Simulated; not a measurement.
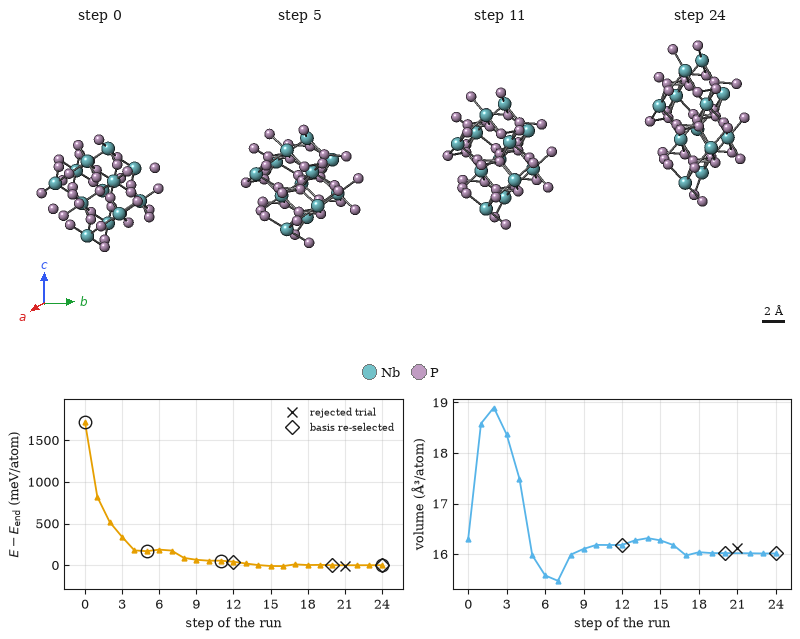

Frames of a relaxation of crystalline NbP$_{3}$ (a generated structure, set up in R-3c), marked on the history of the run. Style: ball-and-stick. Shown: the atoms within 5.8 Å of the atom that moves most (axes of the conventional cell (3 times the calculation's cell)), slightly off an axis. Lengths and directions refer to the drawn axes.

The start is a swapped structure.

All numbers below come from DFT, PAW plane waves, PBE. Settings: plane-wave cutoff 420 eV; k-point mesh 5 × 5 × 5; occupations fermi dirac; smearing width 0.1 eV; no spin polarisation; cell and atoms relaxed; at most 60 steps.

What happens along the run?

The largest moves relative to the cell, 0.48 Å, are those of P atoms. Nb stays in place. The drawn cell changes as follows: a = b 5.585 → 4.517 Å (−19.1 %), c 14.476 → 21.747 Å (+50.2 %); the volume changes by −1.7 %. Among the contacts that change: P–P 3.797 → 2.239 Å, P–P 2.963 → 3.971 Å, Nb–P 2.101 → 2.433 Å. Bond angles that change, for instance: P–Nb–P 90.3° → 70.6°, P–Nb–P 89.7° → 109.4°, Nb–P–Nb 146.8° → 133.2°. The space group stays R-3c (No. 167). After 20 accepted moves (24 points after the start) the energy has fallen by 1719 meV per atom. With the target pressure of 20 GPa, the enthalpy E + pV changes by −1755 meV per atom. Largest force component: 3.2 eV/Å at the start, 0.00061 eV/Å at the end. The pressure goes from 72.15 to 20.00 GPa. The line search rejected the trial step at point 21 of the run. The SCF was repeated 3 times at an unchanged geometry on a basis and grid sized afresh for the cell, which shifted the energy by 12.6 meV per atom at most. From step 0 to 5: P atoms move most (0.83 Å), volume −2.0 %, energy −1551 meV per atom. From step 5 to 11: P atoms move most (0.11 Å), volume +1.3 %, energy −114 meV per atom. From step 11 to 24: P atoms move most (0.12 Å), volume −1.0 %, energy −54.3 meV per atom.

```
step  E − E(0), meV/atom  largest force component, eV/Å  pressure, GPa  volume, Å³/atom                      note
   0                0.00                         3.1711          72.15           16.297                          
   1             -898.83                         1.7286          35.16           18.583                          
   2            -1201.00                         1.4768          20.21           18.900                          
   3            -1379.09                         1.4800          12.39           18.367                          
   4            -1541.38                         1.1563           7.69           17.491                          
   5            -1550.87                         0.7637          16.51           15.976                          
   6            -1532.08                         0.2818          22.62           15.579                          
   7            -1543.31                         0.2612          26.11           15.472                          
   8            -1631.32                         0.0674          20.73           15.990                          
   9            -1653.96                         0.0773          20.50           16.103                          
  10            -1665.02                         0.0065          19.89           16.182                          
  11            -1664.90                         0.0022          20.00           16.180                          
  12            -1677.52                         0.0077          20.84           16.180  same geometry, new basis
  13            -1698.64                         0.0648          20.59           16.271                          
  14            -1717.43                         0.0903          20.16           16.316                          
  15            -1728.63                         0.0781          20.04           16.271                          
  16            -1730.23                         0.1201          19.84           16.179                          
  17            -1708.83                         0.0477          20.19           15.973                          
  18            -1717.15                         0.0677          19.77           16.038                          
  19            -1714.98                         0.0008          20.03           16.020                          
  20            -1719.68                         0.0017          20.39           16.020  same geometry, new basis
  21            -1733.08                         0.0642          18.73           16.128                  rejected
  22            -1719.59                         0.0002          20.13           16.016                          
  23            -1719.21                         0.0006          20.00           16.013                          
  24            -1719.22                         0.0006          20.00           16.013  same geometry, new basis
```

The run behind this (8 atoms in its input) took 2.1 min of wall time on 2 threads of Intel Xeon Platinum 8375C (Ice Lake), with a peak memory of 0.49 GiB. The command was `dft run input.yaml --threads 2 --pin off --max-ram 3584MiB --backend cpu --events-out ev --progress --plain --runs-dir out`. The host was shared, and the program was a development build.
